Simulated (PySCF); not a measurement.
## Geometry relaxation of SiH₂Br₂F (charge −1)

The run: geometry relaxation of SiH₂Br₂F, charge −1, SMILES F[SiH2-](Br)Br. Method and program: PBE0-D3(BJ)/ma-def2-SVP geometry optimisation, gas phase (PySCF 2.14.0).

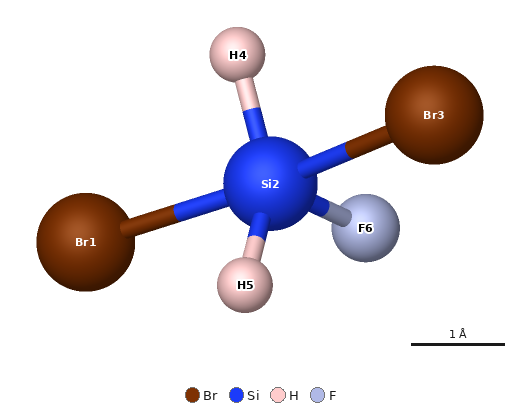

**Figure 1.** The starting structure (ball-and-stick view, seen at a tilt; atoms are numbered from 1 in the order of the input). Bond lengths as drawn: Br–Si 2.44 Å, F–Si 1.61 Å and H–Si 1.45 Å.

### Results in brief

```json
{"quantity": "outcome", "value": "converged"}
{"quantity": "total energy", "value": "−5537.475611 hartree"}
{"quantity": "point group", "value": "C2v"}
{"quantity": "hardware", "value": "1 CPU thread, shared host"}
{"quantity": "wall time", "value": "29 s"}
{"quantity": "peak memory", "value": "0.56 GiB"}
```

### The input
```
{"job": {"xc": "PBE0", "basis": "ma-def2-SVP", "d3": "d3bj", "grid": 1, "kind": "geom"}, "charge": -1, "multiplicity": 1}
Br    -2.410854     0.366490     0.222222
Si    -0.028246     0.091885    -0.227792
Br     2.346194    -0.437505    -0.429600
H      0.245970     0.659637     1.074500
H     -0.326901    -1.185854    -0.837369
F      0.012718     1.242778    -1.351044
```

The first line tells a small driver script what to run in PySCF; the rest is the geometry in Å.

Launch command:
```bash
OMP_NUM_THREADS=1 python <driver script> task.json out
```

### What the program printed
```
step   0  E = -5537.47120645  max force = 0.019084
step   1  E = -5537.47538016  max force = 0.002393
step   2  E = -5537.47551728  max force = 0.001001
step   3  E = -5537.47561148  max force = 0.000432
step   4  E = -5537.47561086  max force = 0.000221
optimisation converged
```

### Trajectory as extended XYZ (Å, eV, eV/Å), 5 frames, from step=0 to step=4
```
6
Properties=species:S:1:pos:R:3:forces:R:3 step=0 energy=-150682.26657
Br   -2.4108    0.3665    0.2222   -0.4219   0.0390   0.0774
Si   -0.0283    0.0919   -0.2278   -0.0061  -0.1777   0.1751
Br    2.3462   -0.4375   -0.4296    0.4235  -0.1010  -0.0219
H     0.2460    0.6596    1.0745    0.0965  -0.0181   0.7280
H    -0.3269   -1.1859   -0.8374   -0.1258  -0.7235  -0.0030
F     0.0127    1.2428   -1.3510    0.0338   0.9813  -0.9556
6
Properties=species:S:1:pos:R:3:forces:R:3 step=1 energy=-150682.38015
Br   -2.4526    0.4267    0.1676   -0.0564   0.0495  -0.0416
Si   -0.0267    0.1132   -0.2486   -0.0125   0.0490  -0.0438
Br    2.3921   -0.3923   -0.4793    0.0640   0.0498  -0.0591
H     0.2325    0.5459    1.1336    0.0175   0.0353   0.1231
H    -0.3199   -1.2478   -0.7246   -0.0283  -0.1205  -0.0381
F     0.0135    1.2918   -1.3978    0.0156  -0.0631   0.0595
6
Properties=species:S:1:pos:R:3:forces:R:3 step=2 energy=-150682.38388
Br   -2.4654    0.4733    0.0906    0.0254  -0.0515   0.0364
Si   -0.0286    0.0975   -0.2328   -0.0045  -0.0002  -0.0009
Br    2.4077   -0.3075   -0.5319   -0.0216  -0.0042   0.0178
H     0.2199    0.4860    1.1709   -0.0111   0.0312   0.0132
H    -0.3027   -1.2875   -0.6687   -0.0142  -0.0096  -0.0291
F     0.0078    1.2757   -1.3776    0.0259   0.0342  -0.0374
6
Properties=species:S:1:pos:R:3:forces:R:3 step=3 energy=-150682.38644
Br   -2.4675    0.4177    0.1214    0.0152   0.0013  -0.0077
Si   -0.0279    0.1019   -0.2372    0.0094   0.0019  -0.0060
Br    2.4097   -0.3037   -0.5131   -0.0055   0.0032   0.0030
H     0.2160    0.5155    1.1615   -0.0058  -0.0095  -0.0071
H    -0.2953   -1.2771   -0.7000    0.0089   0.0058   0.0076
F     0.0038    1.2831   -1.3815   -0.0222  -0.0027   0.0102
6
Properties=species:S:1:pos:R:3:forces:R:3 step=4 energy=-150682.38642
Br   -2.4678    0.3997    0.1140   -0.0026   0.0016  -0.0008
Si   -0.0267    0.1017   -0.2376   -0.0012  -0.0051   0.0040
Br    2.4130   -0.2811   -0.5110   -0.0039   0.0032   0.0000
H     0.2092    0.5113    1.1636    0.0006  -0.0031  -0.0050
H    -0.2825   -1.2796   -0.6993    0.0113   0.0029   0.0000
F    -0.0063    1.2855   -1.3791   -0.0043   0.0004   0.0019
```

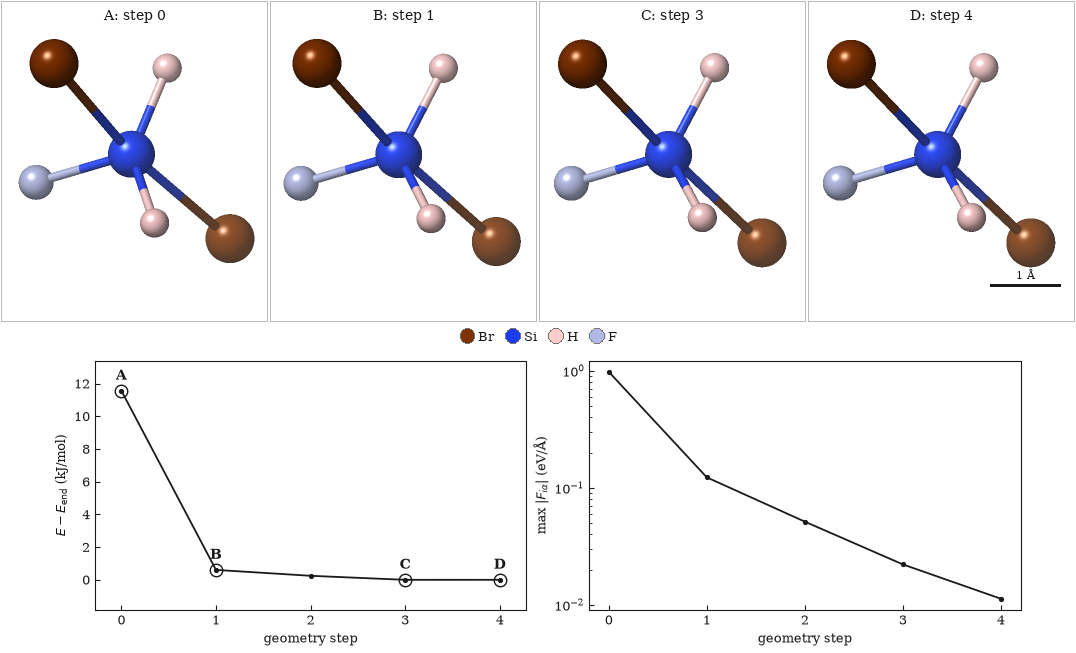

**Figure 2.** Frames of the relaxation (ball-and-stick view, seen at a tilt) above the curves, on which the letters mark them (steps are counted from 0).

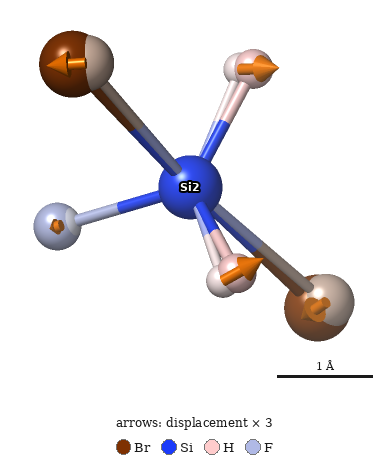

**Figure 3.** Start (faint) and end (solid) with the displacements as orange arrows, magnified 3 times (ball-and-stick view, seen at a tilt). The two geometries are laid on each other by the best rigid fit. The largest moves after the best rigid fit, 0.17 Å, are those of H4 and H5. Largest moves by element: H 0.17 Å, Br 0.14 Å, F 0.05 Å, Si 0.01 Å. Distances before and after: Br1–Si2 2.440 → 2.484 Å, Si2–F6 1.609 → 1.645 Å, Si2–H4 1.447 → 1.479 Å. Among the angles that change: H4–Si2–H5 139.9° → 125.6°, H4–Si2–F6 110.1° → 117.1°, Br1–Si2–Br3 171.6° → 177.3°. The energy falls by 11.6 kJ/mol in 4 geometry steps. Largest force component: 0.98 eV/Å at the start, 0.011 eV/Å at the end. (Atoms are counted from 1 in the order of the input.)

Hardware: one thread of Arm Neoverse V2. The machine was shared with other jobs.
